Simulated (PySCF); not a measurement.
Geometry relaxation of C$_{3}$H$_{9}$B (charge +1)

System: C$_{3}$H$_{9}$B, charge +1, multiplicity 2.
Method: PBE0-D3(BJ)/def2-SVP geometry optimisation, gas phase (PySCF 2.14.0).

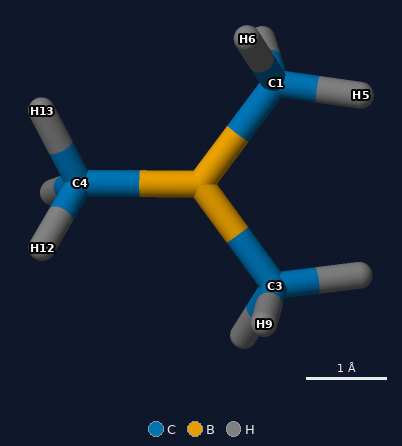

**Figure 1.** The structure as given in the input (stick view, seen at a tilt; atoms are numbered from 1 in the order of the input). Bond lengths as drawn: B–C 1.53 to 1.59 Å and C–H 1.08 to 1.09 Å.

The input
```
{"job": {"xc": "PBE0", "basis": "def2-SVP", "d3": "d3bj", "grid": 1, "kind": "geom"}, "charge": 1, "multiplicity": 2}
C     -0.250602     1.469221     0.472796
B     -0.073663    -0.062153     0.070357
C      1.486466    -0.371415     0.082314
C     -1.189798    -1.041952    -0.285628
H      0.627047     2.038471     0.760053
H     -0.950296     1.468170     1.310536
H     -0.692169     1.939977    -0.407827
H      1.675679    -0.926819    -0.838569
H      1.648327    -1.000226     0.959872
H      2.184721     0.457436     0.133859
H     -1.285404    -1.137260    -1.371025
H     -1.019880    -2.053598     0.092078
H     -2.183865    -0.763549     0.073248
```

The first line tells a small driver script what to run in PySCF; the rest is the geometry in Å.

Launched with:
```bash
OMP_NUM_THREADS=1 python <driver script> task.json out
```

Log
```
step   0  E = -143.95186278  max force = 0.032717
step   1  E = -143.95957043  max force = 0.018817
step   2  E = -143.96073584  max force = 0.002052
step   3  E = -143.96082344  max force = 0.002838
step   4  E = -143.96091866  max force = 0.000248
step   5  E = -143.96095342  max force = 0.000325
step   6  E = -143.96100427  max force = 0.000957
step   7  E = -143.96101913  max force = 0.000745
step   8  E = -143.96102505  max force = 0.000097
optimisation converged
```

Trajectory as extended XYZ (Å, eV, eV/Å), 9 frames, from step=0 to step=8
```
13
Properties=species:S:1:pos:R:3:forces:R:3 step=0 energy=-3917.12971
C    -0.2506    1.4692    0.4728    0.9587   1.0716   0.3762
B    -0.0737   -0.0621    0.0704   -1.6824  -1.5250  -0.5035
C     1.4865   -0.3714    0.0823    1.1295   0.8270   0.2521
C    -1.1898   -1.0419   -0.2856    0.2033   0.2720   0.2575
H     0.6270    2.0385    0.7601    0.3053   0.2887   0.1017
H    -0.9503    1.4682    1.3105   -0.3509  -0.5500   0.4767
H    -0.6922    1.9400   -0.4078   -0.1557  -0.1727  -0.7329
H     1.6757   -0.9268   -0.8386   -0.4185  -0.2053  -0.6827
H     1.6483   -1.0002    0.9599   -0.3529  -0.2374   0.5945
H     2.1847    0.4574    0.1339    0.3270   0.2879   0.0299
H    -1.2854   -1.1373   -1.3710    0.0949   0.0353  -0.4878
H    -1.0199   -2.0536    0.0921    0.2482  -0.3670   0.1488
H    -2.1839   -0.7635    0.0732   -0.3066   0.2747   0.1695
13
Properties=species:S:1:pos:R:3:forces:R:3 step=1 energy=-3917.33944
C    -0.1781    1.4822    0.4622   -0.4247  -0.4844  -0.1760
B    -0.1371   -0.1024    0.0539    0.9676   0.7159   0.2609
C     1.4955   -0.2895    0.1157   -0.4849  -0.3245  -0.1110
C    -1.2153   -1.0971   -0.2889   -0.2876  -0.1838  -0.1348
H     0.6884    2.0821    0.7433    0.1204  -0.0021   0.0166
H    -0.8809    1.3705    1.3167   -0.0209   0.1128  -0.1141
H    -0.6308    1.8577   -0.4803   -0.0797   0.0318   0.1377
H     1.5884   -0.8393   -0.8466    0.0720  -0.0219   0.1237
H     1.5452   -0.9230    1.0241    0.0548  -0.0445  -0.1029
H     2.2037    0.5373    0.1723    0.0552   0.1026   0.0027
H    -1.2831   -1.1853   -1.3928    0.0212   0.0893   0.0265
H    -0.9939   -2.1177    0.0670    0.0281   0.0463   0.0736
H    -2.2102   -0.7930    0.0723   -0.0214  -0.0376  -0.0028
13
Properties=species:S:1:pos:R:3:forces:R:3 step=2 energy=-3917.37115
C    -0.1903    1.4821    0.4613    0.0180   0.0262   0.0056
B    -0.0906   -0.0973    0.0705   -0.0478   0.1055  -0.0439
C     1.5080   -0.3448    0.1206   -0.0905  -0.0348   0.0128
C    -1.2252   -1.0403   -0.2908    0.0710  -0.1034   0.0331
H     0.6802    2.0859    0.7320   -0.0163   0.0235  -0.0004
H    -0.8995    1.3755    1.3086    0.0526  -0.0176  -0.0185
H    -0.6660    1.8431   -0.4740    0.0328  -0.0416   0.0269
H     1.5989   -0.8932   -0.8424   -0.0073   0.0238   0.0513
H     1.5548   -0.9994    1.0152   -0.0112   0.0067  -0.0513
H     2.2470    0.4602    0.1888   -0.0332  -0.0050   0.0012
H    -1.2798   -1.0969   -1.3969    0.0224  -0.0243   0.0209
H    -1.0267   -2.0648    0.0709   -0.0350   0.0041  -0.0584
H    -2.2190   -0.7258    0.0644    0.0446   0.0368   0.0207
13
Properties=species:S:1:pos:R:3:forces:R:3 step=3 energy=-3917.37354
C    -0.2010    1.4967    0.4392    0.0435   0.0025  -0.0094
B    -0.1017   -0.0750    0.0654   -0.0671  -0.1459   0.0042
C     1.4951   -0.3364    0.1371    0.1172   0.0674   0.0267
C    -1.1969   -1.0678   -0.2879   -0.0265   0.0850   0.0185
H     0.6612    2.1186    0.6993   -0.0156  -0.0157  -0.0115
H    -0.8997    1.3944    1.2944    0.0027  -0.0063   0.0098
H    -0.6845    1.8482   -0.4949   -0.0084  -0.0163  -0.0078
H     1.5936   -0.8842   -0.8224   -0.0133   0.0264  -0.0265
H     1.5260   -0.9977    1.0251   -0.0343   0.0176   0.0123
H     2.2291    0.4710    0.2173    0.0118  -0.0261   0.0026
H    -1.2534   -1.1296   -1.3928   -0.0243   0.0204  -0.0070
H    -0.9850   -2.0902    0.0659    0.0301   0.0120   0.0211
H    -2.1907   -0.7631    0.0767   -0.0157  -0.0209  -0.0330
13
Properties=species:S:1:pos:R:3:forces:R:3 step=4 energy=-3917.37613
C    -0.1910    1.4909    0.4382    0.0083  -0.0127  -0.0059
B    -0.0992   -0.0848    0.0680    0.0026  -0.0023  -0.0065
C     1.4974   -0.3404    0.1457    0.0031   0.0080   0.0083
C    -1.2086   -1.0567   -0.2930    0.0066   0.0056   0.0057
H     0.6737    2.1115    0.6896   -0.0016  -0.0014  -0.0056
H    -0.8836    1.3899    1.2982   -0.0012   0.0067   0.0101
H    -0.6809    1.8352   -0.4949   -0.0090  -0.0030  -0.0021
H     1.5983   -0.8789   -0.8191    0.0073   0.0043  -0.0121
H     1.5190   -1.0064    1.0306   -0.0081  -0.0045   0.0024
H     2.2356    0.4617    0.2354    0.0041  -0.0037   0.0063
H    -1.2638   -1.1094   -1.3988   -0.0049   0.0086  -0.0020
H    -1.0028   -2.0823    0.0555    0.0009  -0.0022   0.0042
H    -2.2018   -0.7474    0.0673   -0.0080  -0.0032  -0.0028
13
Properties=species:S:1:pos:R:3:forces:R:3 step=5 energy=-3917.37707
C    -0.1869    1.4916    0.4272   -0.0051  -0.0018  -0.0048
B    -0.0974   -0.0862    0.0671    0.0039   0.0167   0.0106
C     1.4972   -0.3453    0.1579   -0.0091  -0.0102  -0.0006
C    -1.2111   -1.0529   -0.2935    0.0094  -0.0132  -0.0074
H     0.6791    2.1161    0.6636    0.0033   0.0019  -0.0044
H    -0.8698    1.3969    1.2956    0.0013   0.0079   0.0057
H    -0.6883    1.8264   -0.5036   -0.0049  -0.0002   0.0017
H     1.6065   -0.8729   -0.8122    0.0103   0.0004  -0.0044
H     1.5041   -1.0210    1.0361   -0.0026  -0.0052  -0.0036
H     2.2391    0.4511    0.2650   -0.0006   0.0022   0.0061
H    -1.2695   -1.0984   -1.3995   -0.0026   0.0005  -0.0004
H    -1.0075   -2.0806    0.0498   -0.0036  -0.0019  -0.0025
H    -2.2034   -0.7425    0.0690    0.0005   0.0029   0.0038
13
Properties=species:S:1:pos:R:3:forces:R:3 step=6 energy=-3917.37846
C    -0.1793    1.4962    0.3977   -0.0259   0.0110   0.0112
B    -0.0965   -0.0875    0.0737    0.0177   0.0371  -0.0492
C     1.4929   -0.3604    0.2054   -0.0134  -0.0318   0.0003
C    -1.2103   -1.0452   -0.3093   -0.0056  -0.0371   0.0161
H     0.6895    2.1318    0.5889    0.0112  -0.0013   0.0009
H    -0.8329    1.4250    1.2907   -0.0012   0.0111  -0.0008
H    -0.7135    1.8029   -0.5249    0.0028   0.0030   0.0082
H     1.6325   -0.8527   -0.7792    0.0070  -0.0027   0.0081
H     1.4546   -1.0675    1.0586    0.0087  -0.0055  -0.0064
H     2.2403    0.4207    0.3703   -0.0065   0.0121   0.0074
H    -1.2703   -1.0608   -1.4162    0.0082   0.0022   0.0016
H    -1.0131   -2.0818    0.0093   -0.0096   0.0006  -0.0057
H    -2.2022   -0.7377    0.0580    0.0066   0.0011   0.0083
13
Properties=species:S:1:pos:R:3:forces:R:3 step=7 energy=-3917.37886
C    -0.1783    1.5007    0.3778   -0.0067   0.0139   0.0013
B    -0.0953   -0.0852    0.0654   -0.0074   0.0018   0.0383
C     1.4926   -0.3626    0.2154   -0.0061  -0.0130  -0.0083
C    -1.2101   -1.0491   -0.3001    0.0094  -0.0069  -0.0277
H     0.6929    2.1387    0.5504    0.0063  -0.0005  -0.0022
H    -0.8204    1.4413    1.2797    0.0000   0.0018  -0.0027
H    -0.7245    1.7983   -0.5409    0.0006   0.0037   0.0000
H     1.6469   -0.8408   -0.7736    0.0043  -0.0049   0.0020
H     1.4388   -1.0817    1.0576    0.0045  -0.0015  -0.0045
H     2.2378    0.4154    0.4033   -0.0062   0.0089   0.0001
H    -1.2835   -1.0629   -1.4064   -0.0035  -0.0096   0.0000
H    -1.0083   -2.0852    0.0159   -0.0002  -0.0003  -0.0043
H    -2.1980   -0.7426    0.0784    0.0049   0.0067   0.0082
13
Properties=species:S:1:pos:R:3:forces:R:3 step=8 energy=-3917.37902
C    -0.1808    1.5005    0.3822   -0.0018   0.0050   0.0029
B    -0.0970   -0.0853    0.0679   -0.0001  -0.0006   0.0041
C     1.4922   -0.3611    0.2154   -0.0008  -0.0005  -0.0004
C    -1.2079   -1.0509   -0.3046    0.0013  -0.0033  -0.0042
H     0.6910    2.1366    0.5593    0.0007   0.0001  -0.0007
H    -0.8264    1.4408    1.2816   -0.0005   0.0001  -0.0006
H    -0.7228    1.8012   -0.5379    0.0011  -0.0003  -0.0006
H     1.6460   -0.8412   -0.7727    0.0008  -0.0009  -0.0002
H     1.4430   -1.0785    1.0591    0.0001  -0.0015  -0.0009
H     2.2346    0.4205    0.4002   -0.0016   0.0010   0.0002
H    -1.2797   -1.0636   -1.4109   -0.0010  -0.0008  -0.0004
H    -1.0048   -2.0873    0.0098    0.0003   0.0007  -0.0014
H    -2.1967   -0.7469    0.0742    0.0015   0.0009   0.0022
```

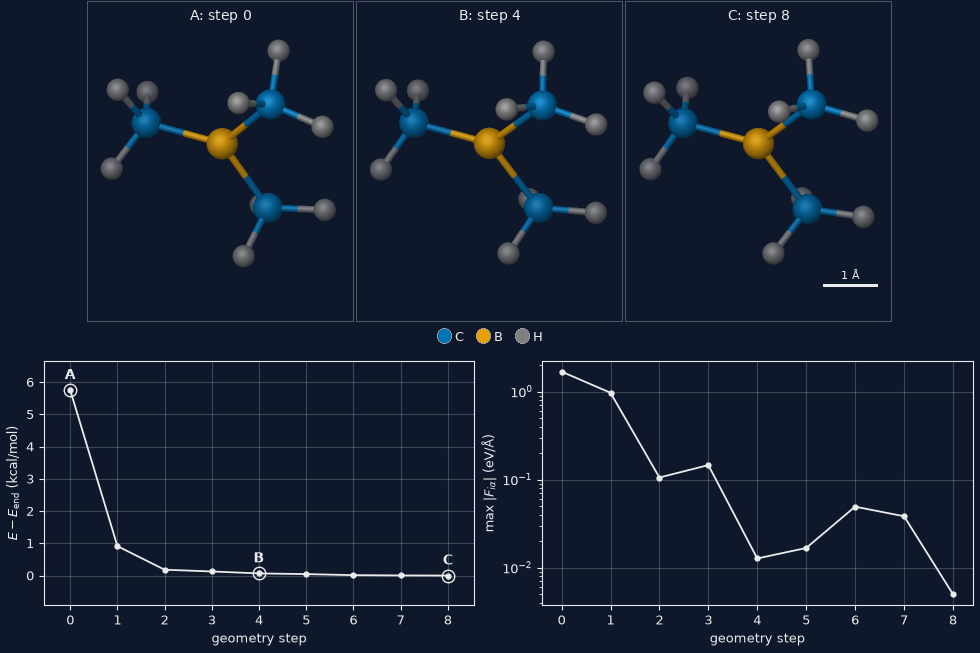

**Figure 2.** Frames of the relaxation (ball-and-stick view, seen at a tilt) above the curves, on which the letters mark them (steps are counted from 0).

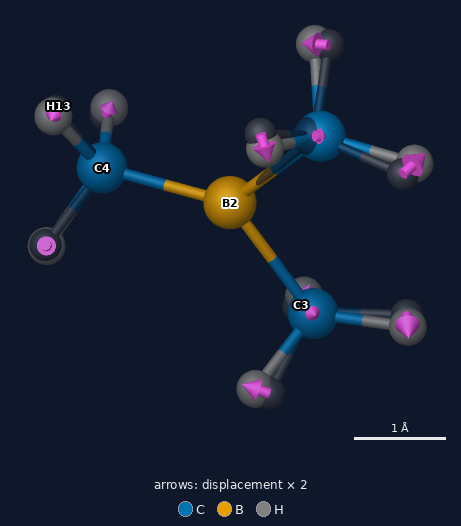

**Figure 3.** Start (faint) and end (solid) with the displacements as pink arrows, magnified 2 times (ball-and-stick view, seen at a tilt). The two geometries are laid on each other by the best rigid fit. Over 8 geometry steps the energy falls by 5.75 kcal/mol. The largest force component goes from 1.7 to 0.005 eV/Å. H5 moves most after the best rigid fit: 0.21 Å. Largest moves by element: H 0.21 Å, C 0.07 Å, B 0.03 Å. Among the contacts that change: B2–C3 1.591 → 1.620 Å, C1–H6 1.092 → 1.109 Å, B2–C4 1.527 → 1.518 Å, C1–H5 1.085 → 1.094 Å. Among the angles that change: B2–C1–H6 105.3° → 97.8°, B2–C1–H7 104.8° → 97.5°, C1–B2–C3 107.1° → 101.5°. (Atoms are counted from 1 in the order of the input.)

Key numbers

| quantity | value |
| --- | --- |
| outcome | converged |
| total energy | −143.961025 hartree |
| ⟨S²⟩ | 0.754 |
| point group | C1 |
| hardware | 1 CPU thread, shared host |
| wall time | 38 s |
| peak memory | 0.43 GiB |

Hardware used: one thread of Arm Neoverse V2. The machine was shared with other jobs.
